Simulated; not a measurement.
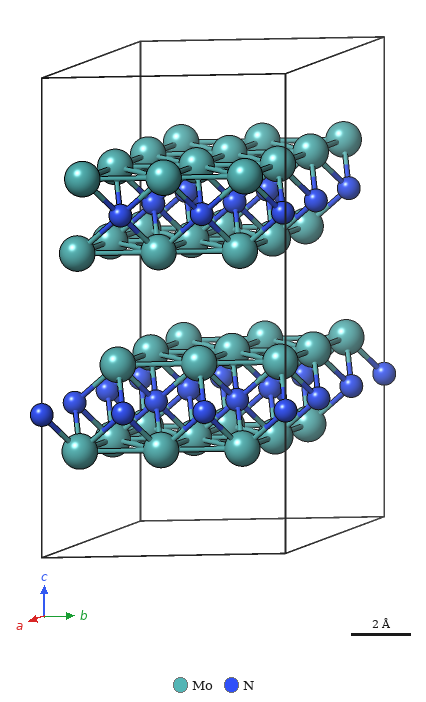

The input geometry (ball-and-stick view of the 3 × 3 repeat of the cell, with the vacuum cut short, seen slightly off an axis). An atom can appear more than once, as a periodic image. Near neighbours in the periodic cell (some may lie outside the picture): Mo has 6 Mo at 2.77 Å and 3 N at 2.13 Å; N has 6 Mo at 2.13 Å.

Run report: Mo2N, single-point calculation

- system: Mo2N (slab, 6 atoms in the cell)
- method: DFT PBE+D3(BJ), scalar-relativistic, plane waves, PAW, PAW set soft_1, no spin polarisation

Figures and captions count atoms from 1; the log counts them from 0 in places.

## Input
```yaml
crystal:
  lattice:
    - [2.771671825, 0.0, 0.0]
    - [-1.3858359125, 2.4003382114, 0.0]
    - [0.0, 0.0, 23.14174696]
  atoms:
    - { symbol: Mo, position: [0.3333333333, 0.6666666667, 0.3163492148] }
    - { symbol: Mo, position: [0.6666666667, 0.3333333333, 0.1944537726] }
    - { symbol: "N", position: [0.0, 0.0, 0.2554014937] }
    - { symbol: Mo, position: [0.0, 1.5, 0.6046106625] }
    - { symbol: Mo, position: [0.3333333333, 1.1666666667, 0.4827152202] }
    - { symbol: "N", position: [-0.3333333333, 0.8333333333, 0.5436629413] }
basis:
  ecutwfc: 420
kpoints:
  mp_grid: { grid: [12, 12, 1] }
hamiltonian:
  xc: pbe
  pseudopotentials: { kind: paw, paw: { folder: soft_1 } }
  dispersion: d3bj
scf:
  occupations: { method: gaussian, width: 0.1 }
output:
  forces: true
  eigenvalues: true
efield:
  axis: 3
  dipole_correction: true
  ramp_width: 0.04
```

Hardware: 2 threads of Arm Neoverse V2, 24 GiB of memory available, shared host.

Command:
```bash
dft run input.yaml --threads 2 --pin off --max-ram 6144MiB --backend cpu --events-out ev --progress --plain --runs-dir out
```

## Output
```
Engine: dft, aarch64-unknown-linux-gnu
Pseudopotentials: kind: paw
Pseudopotential: Mo, paw, valence charge 14, recommended cutoff 420 eV (normal), [file]
Pseudopotential: N, paw, valence charge 5, recommended cutoff 420 eV (normal), [file]
Functional definition: PBE
  parameter kappa = 0.804
  parameter beta = 0.06672455060314922
  exchange = pbe_x(kappa = kappa, mu = beta*pi^2/3)
  correlation = pbe_c(beta = beta)
Crystal: 6 atoms, lattice volume = 153.961 Å³
Basis set: ecut = 420 eV, 3017 PW (Γ), exchange–correlation on 40×40×320 points (8 copies of the dense FFT grid, shifted against one another)
Bands: 40, of which v1, the nominal top of the filled ones, is band 33 counted from 1 (32 counted from 0)
Symmetry: 2 space group operations
k-points: 43 of 144 (time reversal used)
Non-local potential: Mo, projectors of the file, l = 0: 3, l = 1: 2, l = 2: 2, l = 3: 1
Non-local potential: N, projectors of the file, l = 0: 2, l = 1: 2, l = 2: 1
PAW form: soft (Blöchl's): semilocal exchange-correlation on the pseudo side does not see the compensation charge
PAW one-centre angular grid: Mo, 590 points (default); XC on 64 Gauss nodes
PAW one-centre angular grid: N, 110 points (default); XC on 64 Gauss nodes
Initial density: superposition of atomic densities (neutral atoms: chi_scale 0, normalization atom)
Initial wavefunctions: pseudopotential atomic-orbital guess
Functional: x = pbe(κ = 0.804, μ = 0.2195149727645171), c = pbe(β = 0.06672455060314922)
SCF iter   1: F=—  HF=-20598.134132 eV  |F-HF|=—  |Δ(HF+E_count)|=         —  Δρ=1.23e-1  dr2=3.11e1  ethr=3.10e-3  p=-0.000 e·Å  D=-7.80e-7 V/Å  ΔV_dip=0.00 eV  dr2_dipole=2.53e-7  V_vac-E_F(+/−)=5.83/5.83 eV  ⟨swp⟩=7.9  Hψ=8526  notcnv=0
efield: sawtooth ramp at fractional position 0.8795 (placed from the atoms, in the widest stretch of the axis that holds none; the zero of the levels goes with the place), width 0.0400; the density the first Hamiltonian is built on has a dipole p = -0.000 e·Å; the dipole correction subtracts the counter field D = -7.80e-7 V/Å, which shifts the + side's vacuum level by +0.00 eV against the − side's; the planar-averaged density in the ramp window peaks in size at 2.2e-6 e/Å³
preconditioner: auto → LDOS  [metal: Δε(μ)=0.003 eV  Ē_g=7.852 eV  σ=0.100 eV  W_gap=0.01  n_scr=16 (ndim 8)  ℏωp=17.4 eV  f_vac=0.417  D(μ)=4.11/eV (n_scr^D=16)  β→1.0]
SCF iter   2: F=—  HF=-20592.833671 eV  |F-HF|=—  |Δ(HF+E_count)|=    5.30e0  Δρ=8.15e-2  dr2=2.27e1  ethr=3.10e-3  p=-0.000 e·Å  D=-1.04e-4 V/Å  ΔV_dip=0.00 eV  dr2_dipole=1.07e-3  V_vac-E_F(+/−)=5.90/5.89 eV  ⟨swp⟩=4.0  Hψ=4781  notcnv=0  defer=94
SCF iter   3: F=—  HF=-20590.863625 eV  |F-HF|=—  |Δ(HF+E_count)|=    1.97e0  Δρ=1.36e-2  dr2=9.08e-1  ethr=3.10e-3  p=-0.001 e·Å  D=-8.40e-4 V/Å  ΔV_dip=0.02 eV  dr2_dipole=5.34e-5  V_vac-E_F(+/−)=5.49/5.48 eV  ⟨swp⟩=3.3  Hψ=3867  notcnv=0  defer=70
SCF iter   4: F=—  HF=-20590.817068 eV  |F-HF|=—  |Δ(HF+E_count)|=   4.66e-2  Δρ=6.83e-3  dr2=1.61e-1  ethr=1.38e-3  p=0.000 e·Å  D=1.69e-5 V/Å  ΔV_dip=-0.00 eV  dr2_dipole=5.57e-5  V_vac-E_F(+/−)=5.27/5.27 eV  ⟨swp⟩=2.6  Hψ=3275  notcnv=0  defer=76
SCF iter   5: F=—  HF=-20590.790800 eV  |F-HF|=—  |Δ(HF+E_count)|=   2.63e-2  Δρ=2.18e-3  dr2=1.88e-2  ethr=2.44e-4  p=-0.000 e·Å  D=-3.01e-4 V/Å  ΔV_dip=0.01 eV  dr2_dipole=3.06e-5  V_vac-E_F(+/−)=5.23/5.22 eV  ⟨swp⟩=2.6  Hψ=2933  notcnv=0  defer=76
SCF iter   6: F=—  HF=-20590.789192 eV  |F-HF|=—  |Δ(HF+E_count)|=   1.61e-3  Δρ=5.34e-4  dr2=2.23e-3  ethr=2.84e-5  p=-0.000 e·Å  D=-1.60e-4 V/Å  ΔV_dip=0.00 eV  dr2_dipole=1.10e-5  V_vac-E_F(+/−)=5.19/5.18 eV  ⟨swp⟩=2.4  Hψ=2619  notcnv=0  defer=76
SCF iter   7: F=—  HF=-20590.789261 eV  |F-HF|=—  |Δ(HF+E_count)|=   6.94e-5  Δρ=2.18e-4  dr2=3.70e-4  ethr=3.38e-6  p=-0.000 e·Å  D=-7.79e-5 V/Å  ΔV_dip=0.00 eV  dr2_dipole=2.68e-7  V_vac-E_F(+/−)=5.16/5.16 eV  ⟨swp⟩=2.2  Hψ=2472  notcnv=0  defer=76
SCF iter   8: F=—  HF=-20590.789259 eV  |F-HF|=—  |Δ(HF+E_count)|=   2.02e-6  Δρ=7.57e-5  dr2=2.32e-5  ethr=5.61e-7  p=-0.000 e·Å  D=-5.25e-5 V/Å  ΔV_dip=0.00 eV  dr2_dipole=2.45e-8  V_vac-E_F(+/−)=5.16/5.15 eV  ⟨swp⟩=1.6  Hψ=1856  notcnv=0  defer=76
SCF iter   9: F=—  HF=-20590.789253 eV  |F-HF|=—  |Δ(HF+E_count)|=   5.99e-6  Δρ=1.88e-5  dr2=2.46e-6  ethr=3.52e-8  p=-0.000 e·Å  D=-2.05e-5 V/Å  ΔV_dip=0.00 eV  dr2_dipole=1.46e-8  V_vac-E_F(+/−)=5.15/5.15 eV  ⟨swp⟩=2.4  Hψ=2669  notcnv=0  defer=76
SCF iter  10: F=—  HF=-20590.789253 eV  |F-HF|=—  |Δ(HF+E_count)|=   6.61e-8  Δρ=7.53e-6  dr2=2.66e-7  ethr=3.73e-9  p=-0.000 e·Å  D=-8.02e-6 V/Å  ΔV_dip=0.00 eV  dr2_dipole=6.99e-10  V_vac-E_F(+/−)=5.15/5.15 eV  ⟨swp⟩=2.4  Hψ=2578  notcnv=0  defer=76
SCF iter  11: F=-20590.789253 eV  HF=-20590.789253 eV  |F-HF|=2.03e-8  |Δ(HF+E_count)|=  6.95e-10  Δρ=2.58e-6  dr2=2.54e-8  ethr=1.52e-10  p=-0.000 e·Å  D=-2.12e-6 V/Å  ΔV_dip=0.00 eV  dr2_dipole=5.54e-10  V_vac-E_F(+/−)=5.15/5.15 eV  ⟨swp⟩=14.4  Hψ=9199  notcnv=0
SCF 1 converged in 11 iterations: F = -20590.789253 eV  dr2 = 2.54e-8
  greatest PAW one-centre occupation: 0.999 electrons in one spin orbital (limit 2), on the Mo atom at site 3 (counted from 0), in its partial waves of l = 0
```

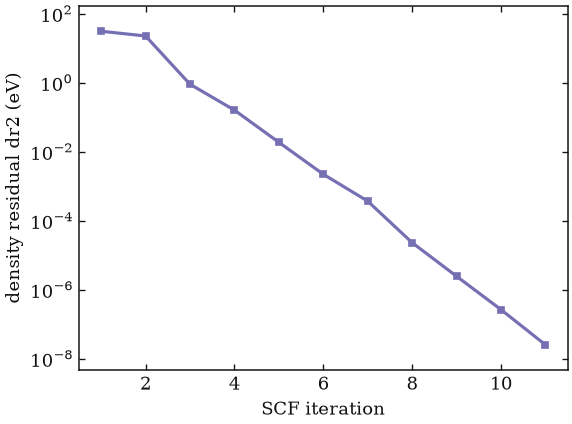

Convergence of the self-consistent field: density residual dr2 against the SCF iteration. The residual falls at every step.

```
SCF converged after 11 iterations
Free energy (F): -20590.789253 eV
Harris-Foulkes:  -20590.789253 eV  (|F-HF|=2.03e-8)
Internal energy: -20590.769156 eV  (E = F + TS)
E sigma→0 (E₀):  -20590.779205 eV
Entropy (-TS):   -0.020096 eV (-3.349 meV/atom)
Fermi energy:    7.077728 eV
Dipole field:    D = -0.000038 V/Å  (p = -0.000033 e·Å, saw-weighted, corrected)
Work function:   Φ+ = 5.1479 eV   Φ− = 5.1470 eV
Levels:          The Fermi level and band energies are counted from a zero that moves with the ramp; work functions are not
--- Per-component energies (eV) ---
  E_band       = -1050.465897
  E_kinetic    = 1944.327243
  E_local      = -53801.292391  (includes V_loc(G=0)·N_el)
  E_nonlocal   = 666.129592
  E_hartree    = 25921.710656
  E_xc         = -819.648294
  E_vxc        = -1024.118112  (∫ρ·V_xc dr)
  E_paw        = -13103.445851  (= ΣΔE_a)
  E_vpaw       = -678.943496  (= ΣTr[D̂ρ^β])
  E_aug_tail   = 0.002019  (compensation charges beyond the density's cutoff)
  E_efield     = 0.000000  (sawtooth field / dipole correction)
  E_vefield    = 0.000000  (∫n·V_field dr)
  E_ewald      = 18603.813426
  E_disp       = -2.365558  (pairwise vdW)
  E_smearing   = -0.020096  (= −TS)
  E_closure    = 0.000000  (closes the sum)
  Σ components = -20590.789253   (vs F -20590.789253, Δ=0.00e0)
--- Forces (eV/Å), atoms counted from 1 ---
  atom   1  Mo     0.02166757     0.01250978     1.01700562
  atom   2  Mo    -0.00288398    -0.00166507     0.06879414
  atom   3  N     -0.02202734    -0.01271749     0.00400452
  atom   4  Mo     0.00288391     0.00166503    -0.06878841
  atom   5  Mo    -0.02166734    -0.01250964    -1.01700810
  atom   6  N      0.02202647     0.01271699    -0.00398610
  max |Σ_I F_I| component: 2.17e-5 eV/Å
--- Band table (eV; the first three rows and the last of 43) ---
  k-point 0: bands = ["-54.4655", "-54.4652", "-54.4352", "-54.4351", "-28.9016", "-28.8965", "-28.5753", "-28.5702", "-27.8208", "-27.8207", "-27.8195", "-27.8190", "-27.8007", "-27.8007", "-27.8003", "-27.8003", "-9.8758", "-9.8706", "-0.7495", "-0.7129", "2.5619", "2.5619", "2.5620", "2.5620", "2.8853", "2.9291", "4.5720", "5.9133", "5.9154", "5.9174", "5.9197", "6.1261", "6.1275", "6.4897", "6.5326", "7.5422", "7.5434", "7.5443", "7.5449", "8.1588"]
  k-point 1: bands = ["-54.4524", "-54.4521", "-54.4229", "-54.4228", "-28.8823", "-28.8775", "-28.5650", "-28.5601", "-27.9083", "-27.9081", "-27.8868", "-27.8868", "-27.8413", "-27.8413", "-27.8187", "-27.8187", "-9.8051", "-9.8006", "-0.5636", "-0.5316", "2.1775", "2.2071", "2.5674", "2.5674", "3.1045", "3.1489", "4.6611", "5.3578", "5.3631", "6.1442", "6.1494", "6.1519", "6.1521", "6.5613", "6.5837", "7.2184", "7.3585", "7.4360", "7.4361", "8.2399"]
  k-point 2: bands = ["-54.4165", "-54.4162", "-54.3890", "-54.3889", "-28.8299", "-28.8258", "-28.5378", "-28.5334", "-28.1454", "-28.1452", "-28.1175", "-28.1174", "-27.8975", "-27.8975", "-27.8683", "-27.8683", "-9.6174", "-9.6146", "-0.1389", "-0.1202", "1.3361", "1.3806", "2.5324", "2.5325", "3.5448", "3.6066", "4.6716", "4.8116", "4.8852", "5.7631", "5.8984", "6.4109", "6.7275", "6.8327", "6.8330", "7.0900", "7.3163", "7.4968", "7.4968", "8.4983"]
  k-point 42: bands = ["-54.2655", "-54.2652", "-54.2491", "-54.2491", "-29.0905", "-29.0897", "-29.0264", "-29.0259", "-28.5406", "-28.5371", "-28.4464", "-28.4434", "-28.1173", "-28.1169", "-28.0704", "-28.0702", "-8.9056", "-8.9051", "-1.1465", "-1.1388", "-0.0965", "-0.0910", "1.9657", "1.9707", "2.4546", "2.4752", "4.9868", "5.0873", "6.0774", "6.5085", "7.3355", "7.7121", "7.7841", "8.0901", "8.1493", "8.3776", "9.1277", "9.7722", "10.2610", "10.2967"]
```

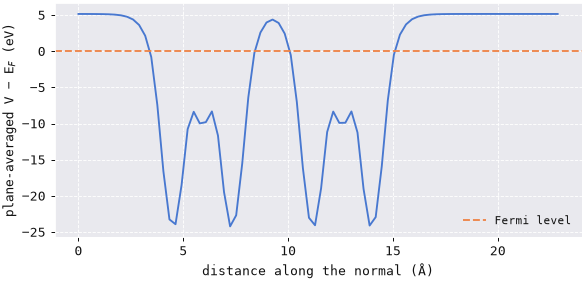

Plane average of the electrostatic potential energy of an electron across the cell, from the Fermi level. The vacuum level lies 5.15 eV above the Fermi level.

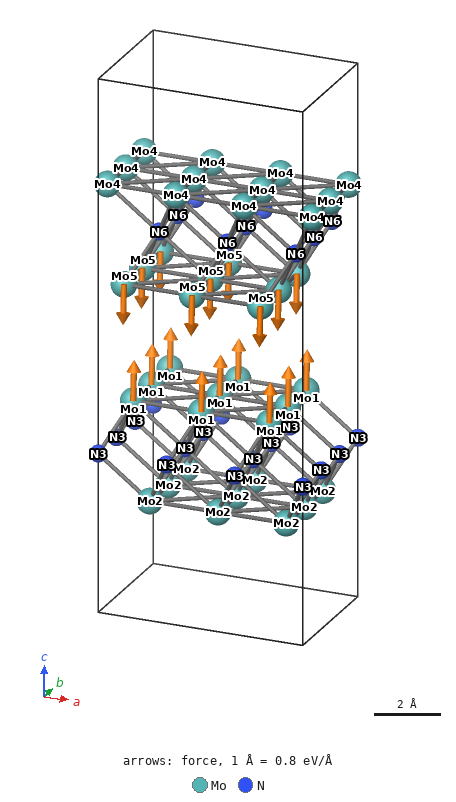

Forces on the atoms as orange arrows (ball-and-stick view of the 3 × 3 repeat of the cell, with the vacuum cut short, seen slightly off an axis; atoms are numbered from 1 in the order of the input); the smallest are left out. The largest act on Mo1, Mo5 (1.02 eV/Å). The geometry is not a stationary point of this energy.

## Results in brief

```csv
quantity,value
outcome,converged
electrons treated,66
free energy,−20590.7893 eV
"work function, top face",5.15 eV
"work function, bottom face",5.15 eV
Fermi energy,7.078 eV
gap on the k-point mesh,none (metallic)
work function (upper face),5.15 eV
largest force (length of the vector),1.017 eV/Å
wall time,17 s (CPU time 32 s)
peak memory,0.46 GiB
```
